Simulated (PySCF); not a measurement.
ZnGe (triplet)

```xyz
2

Zn    0.0000    0.0000   -1.3293
Ge    0.0000    0.0000    1.1497
```

The calculation used PBE0/pcseg-1, non-relativistic, at a bond length of 2.479 Å in PySCF 2.14.0.

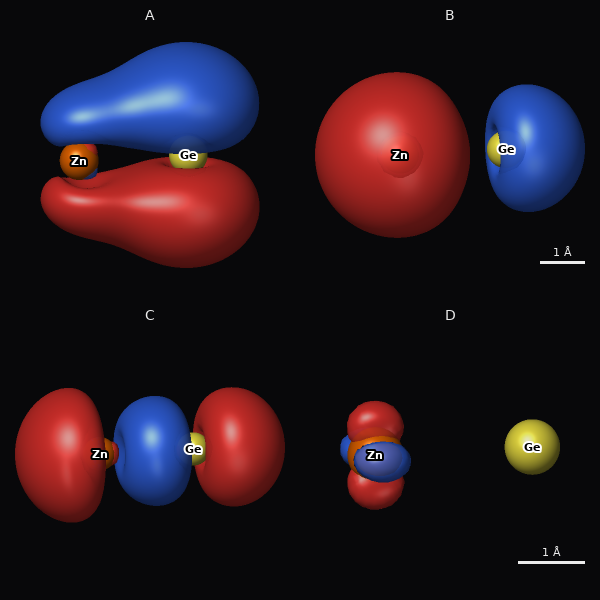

Figure 1. Four frontier β-spin orbitals, each drawn at the value that holds 80 % of its norm (red and blue are the two phases), in no order; of a degenerate pair one member is drawn.

Question: Name the orbitals and rank them from lowest to highest energy.

Answer: Orbital D: δ, occupied in this spin, −14.41 eV; almost wholly on Zn.
Orbital B: σ, occupied in this spin, −7.02 eV; shared between the atoms (Zn 70 %, Ge 30 %).
Orbital C: σ, empty in this spin, −2.43 eV; shared between the atoms (Zn 45 %, Ge 55 %).
Orbital A: π, empty in this spin, −1.68 eV; mainly on Ge (90 %).

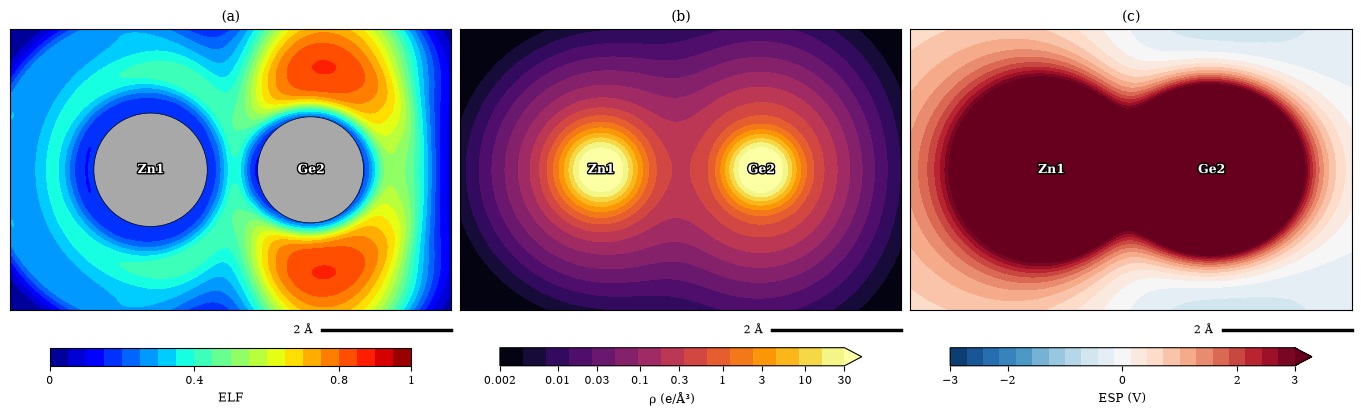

Figure 2. (a) ELF; (b) electron density; (c) electrostatic potential on a plane that holds the molecular axis. Grey discs cover the atomic cores in the ELF map.

Question: What does the map show?

Answer:
- Atoms in the plane: Zn and Ge.
- Zn–Ge (2.48 Å): ρ at the midpoint is about 0.31 e/Å³; the ELF is about 0.35 at the midpoint.
- Outside the dense part of the molecule the potential is most negative (−0.6 V) near Ge2.

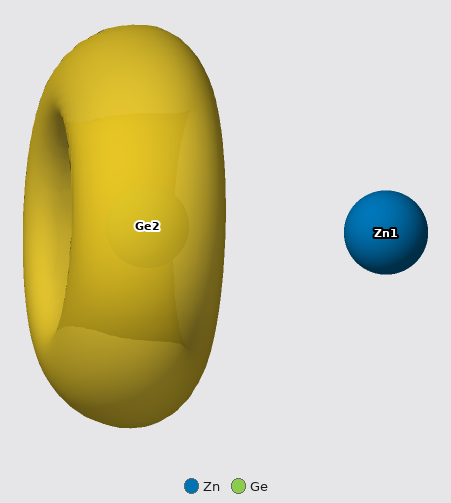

Figure 3. Isosurface of the electron localisation function at 0.75 (yellow), seen from one side. Only the valence region is drawn (cores and ρ < 0.01 e/Å³ removed).

Question: Identify the bonds, lone pairs and shells in this picture.

Answer: At this value the surface marks out one region wrapped around Ge (its valence shell).
